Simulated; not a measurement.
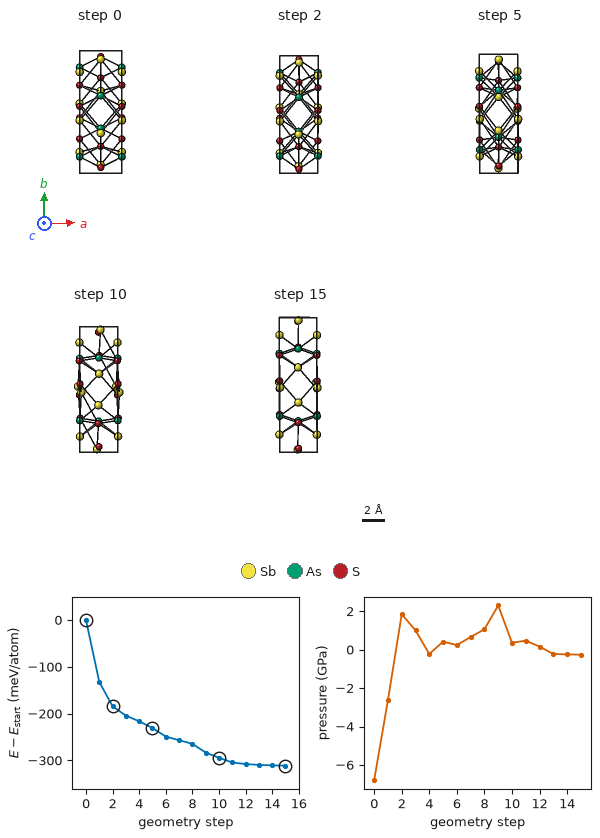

Frames of a relaxation of a crystal of Sb$_{2}$AsS$_{2}$ (built on the Na2PdS2-36 type type), marked on the history of the run. The picture is a ball-and-stick view of the larger cell on standard axes (2 times the calculation's cell), seen along the c axis.

All numbers below come from DFT, PBEsol, plane waves, PAW.

The input:
```yaml
crystal:
  lattice:
    - [3.85676206, 0.0, 0.0]
    - [0.0, 11.77665906, 0.0]
    - [-1.92694554, 0.0, 5.5787479]
  atoms:
    - { symbol: Sb, position: [0.43309511, 0.87584891, 0.86352412] }
    - { symbol: Sb, position: [0.56690489, 0.37584891, 0.13647588] }
    - { symbol: Sb, position: [0.82785382, 0.58751496, 0.65475763] }
    - { symbol: Sb, position: [0.17214617, 0.08751496, 0.34524237] }
    - { symbol: As, position: [0.13479492, 0.75159712, 0.26780248] }
    - { symbol: As, position: [0.86520508, 0.25159712, 0.73219752] }
    - { symbol: S, position: [0.54722055, 0.63406671, 0.09317226] }
    - { symbol: S, position: [0.45277945, 0.13406671, 0.90682774] }
    - { symbol: S, position: [0.72019712, 0.8709733, 0.4392789] }
    - { symbol: S, position: [0.27980289, 0.3709733, 0.5607211] }
kpoints:
  mp_grid: { grid: [6, 2, 4] }
hamiltonian:
  xc: pbesol
scf:
  occupations: { method: fermi_dirac, width: 0.03 }
relax:
  f_tol: 0.01
  cell: {}
  max_steps: 120
```

Run as
```bash
dft run input.yaml --threads 4 --pin off --max-ram 4608MiB --backend cpu --events-out ev --progress --plain --runs-dir out
```

Q: What happens along the run?

A: The run was cut off at its time limit before the relaxation converged, so the last structure is only a point on the way. The largest moves relative to the cell, 1.66 Å, are those of As5 and As6. As6 goes roughly along +b. Largest moves by element: As 1.66 Å, Sb 0.72 Å, S 0.51 Å. The drawn cell changes as follows: a 3.857 → 3.419 Å (−11.3 %), b 11.157 → 12.293 Å (+10.2 %), c 11.777 → 11.488 Å (−2.5 %), γ 90.0° → 90.3°; the volume changes by −4.7 %. Among the contacts that change: As5–S7 2.565 → 3.858 Å, As5–S7 (another image) 2.567 → 3.829 Å, Sb3–S7 3.181 → 4.201 Å, Sb1–As5 3.631 → 2.718 Å. Bonds break: As5–S7 (2.56 → 3.86 Å), As5–S7 (2.57 → 3.83 Å), As6–S8 (2.56 → 3.86 Å), As6–S8 (2.57 → 3.83 Å). Among the angles between lasting bonds that change: S9–As5–S9 97.2° → 88.0°, As5–S9–As5 97.2° → 88.0°. The space group stays P2_1 (No. 4). The energy falls by 311 meV per atom in 15 geometry steps. Largest force component: 0.76 eV/Å at the start, 0.06 eV/Å at the end. Pressure: −6.80 GPa at the start and −0.26 GPa at the end. From step 0 to 2: S atoms move most (0.30 Å), volume −17.3 %, energy −184 meV per atom. From step 2 to 5: As atoms move most (0.57 Å), volume +0.6 %, energy −46.5 meV per atom. From step 5 to 10: As atoms move most (0.68 Å), volume +6.3 %, energy −63.7 meV per atom. From step 10 to 15: As atoms move most (0.22 Å), volume +7.7 %, energy −16.8 meV per atom.

```json
{"step": "0", "E − E(0), meV/atom": "0.00", "largest force component, eV/Å": "0.7598", "pressure, GPa": "-6.80", "volume, Å³/atom": "25.339"}
{"step": "1", "E − E(0), meV/atom": "-132.33", "largest force component, eV/Å": "0.6353", "pressure, GPa": "-2.63", "volume, Å³/atom": "22.721"}
{"step": "2", "E − E(0), meV/atom": "-184.21", "largest force component, eV/Å": "0.3469", "pressure, GPa": "1.85", "volume, Å³/atom": "20.953"}
{"step": "3", "E − E(0), meV/atom": "-204.34", "largest force component, eV/Å": "0.1956", "pressure, GPa": "1.01", "volume, Å³/atom": "20.967"}
{"step": "4", "E − E(0), meV/atom": "-216.38", "largest force component, eV/Å": "0.2378", "pressure, GPa": "-0.22", "volume, Å³/atom": "21.161"}
{"step": "5", "E − E(0), meV/atom": "-230.67", "largest force component, eV/Å": "0.2857", "pressure, GPa": "0.42", "volume, Å³/atom": "21.078"}
{"step": "6", "E − E(0), meV/atom": "-248.99", "largest force component, eV/Å": "0.2997", "pressure, GPa": "0.24", "volume, Å³/atom": "21.312"}
{"step": "7", "E − E(0), meV/atom": "-256.71", "largest force component, eV/Å": "0.3106", "pressure, GPa": "0.66", "volume, Å³/atom": "21.549"}
{"step": "8", "E − E(0), meV/atom": "-264.53", "largest force component, eV/Å": "0.2846", "pressure, GPa": "1.06", "volume, Å³/atom": "21.505"}
{"step": "9", "E − E(0), meV/atom": "-283.17", "largest force component, eV/Å": "0.3928", "pressure, GPa": "2.30", "volume, Å³/atom": "21.896"}
{"step": "10", "E − E(0), meV/atom": "-294.33", "largest force component, eV/Å": "0.2347", "pressure, GPa": "0.36", "volume, Å³/atom": "22.413"}
{"step": "11", "E − E(0), meV/atom": "-304.36", "largest force component, eV/Å": "0.2524", "pressure, GPa": "0.47", "volume, Å³/atom": "23.102"}
{"step": "12", "E − E(0), meV/atom": "-307.69", "largest force component, eV/Å": "0.1695", "pressure, GPa": "0.16", "volume, Å³/atom": "23.611"}
{"step": "13", "E − E(0), meV/atom": "-309.53", "largest force component, eV/Å": "0.0745", "pressure, GPa": "-0.22", "volume, Å³/atom": "23.705"}
{"step": "14", "E − E(0), meV/atom": "-310.58", "largest force component, eV/Å": "0.0713", "pressure, GPa": "-0.25", "volume, Å³/atom": "24.010"}
{"step": "15", "E − E(0), meV/atom": "-311.14", "largest force component, eV/Å": "0.0597", "pressure, GPa": "-0.26", "volume, Å³/atom": "24.143"}
```

Timing: the PBEsol relaxation behind this (10 atoms in its input) was stopped at its time limit after 5.7 min of wall time on 4 threads of AMD EPYC (Zen 3), with a peak memory of 0.9 GiB. The host was shared, so the time is rough. The program was a development build.
